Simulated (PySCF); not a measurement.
**C5H11ClSi2: density, localisation and related maps**

The calculation's input:

```
{"job": {"kind": "nmr", "xc": "PBE0", "basis": "pcSseg-1"}, "charge": 0, "multiplicity": 1}
C      2.845222    -0.541996    -0.130601
C      1.673509    -1.141877    -0.244900
Cl     1.591516    -2.667673    -1.087902
C      0.337092    -0.686003     0.205698
C      0.344942     0.641344     0.965189
Si    -1.453151     1.244979     1.148165
C     -2.144344     0.674460    -0.536077
Si    -0.884879    -0.549509    -1.278389
H      2.944340     0.396115     0.384091
H      3.744072    -0.969476    -0.537677
H     -0.064982    -1.461575     0.868233
H      0.902920     1.379263     0.385991
H      0.862475     0.534776     1.919098
H     -2.129153     0.567415     2.261377
H     -1.513129     2.696837     1.343939
H     -3.121539     0.211730    -0.425613
H     -2.290257     1.519700    -1.204099
H     -1.471619    -1.849077    -1.606184
H     -0.182841     0.009818    -2.437799
```

Command:

```sh
OMP_NUM_THREADS=1 python probes_run.py task.json out
```

Geometry: GFN2-xTB.

All numbers below come from PBE0/pcSseg-1, SCF density, gas phase, non-relativistic in PySCF 2.14.0.

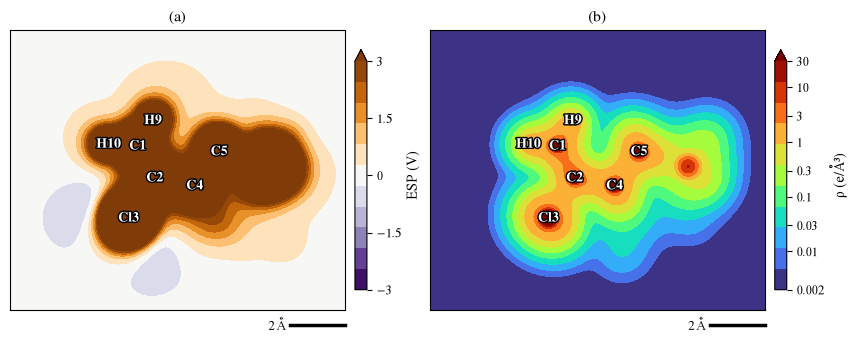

Figure 1. (a) molecular electrostatic potential; (b) electron density on the plane of atoms Cl3, C2 and C4.

Interpret the plot.

Atoms in the plane: C, Cl and H.
C–C (1.32 Å): the density is about 2.3 e/Å³ at the midpoint.
C–Cl (1.75 Å): ρ is about 1.4 e/Å³ halfway.
C–H (1.07 Å): ρ is about 2 e/Å³ halfway.
C–C (1.48 Å): ρ is about 1.8 e/Å³ halfway.
C–C (1.53 Å): ρ at the midpoint is about 1.6 e/Å³.
In this plane, outside the dense part of the molecule, the potential is most negative (−0.6 V) near Cl3.

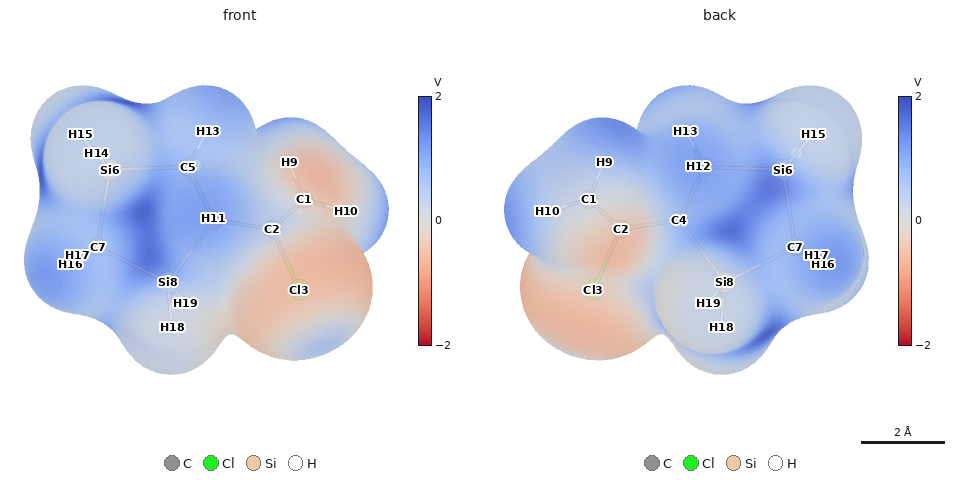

Figure 2. The molecular electrostatic potential painted on the density surface at 0.004 e/bohr³, seen from the front and from behind; the colour scale runs from red (negative) to blue (positive).

Which sites attract a positive test charge, and which a negative one?

A positive charge is drawn to the negative regions and a negative charge to the positive ones. The most negative region (about −0.6 V, or −14 kcal/mol for a unit charge) lies over C1, C2 and Cl3, the most positive (about +1.8 V, or +42 kcal/mol for a unit charge) over Si6 and Si8. Cl3 shows a σ-hole: about +0.6 V, or +14 kcal/mol for a unit charge at the tip opposite its bond, against about −0.4 V, or −9 kcal/mol for a unit charge on its flanks.

How polar is the molecule by this calculation?

Its dipole moment is 1.80 D.

The PBE0/pcSseg-1 NMR shielding run behind this (19 atoms in its input) took 94 s on one thread of Arm Neoverse N1, with a peak memory of 1 GiB. The host was shared with other jobs.
